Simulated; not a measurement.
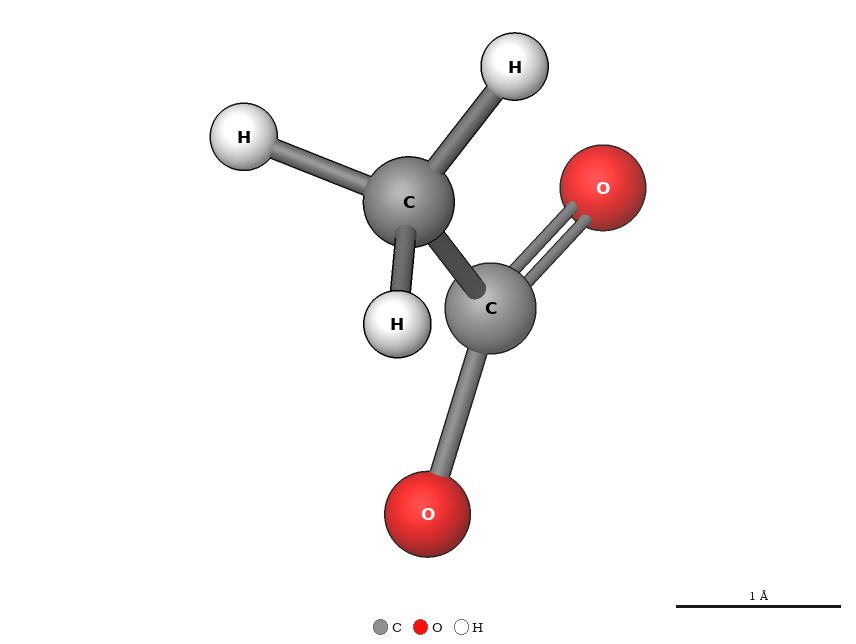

Source: calculation with the program.

Multiple sticks mark multiple bonds (one Kekulé form).

The species has charge −1 and is a spin singlet. Geometry: moved along internal coordinates away from the minimum.

Describe the molecule.

The species is C2H3O2(-). Its SMILES string is `CC(=O)[O-]`. It has no ring. Coordination: 1 C tetrahedral; 1 C trigonal planar.

Time and hardware: the run behind this (7 atoms in its input) took 2 s on 2 threads (processor not recorded). The program was a development build.
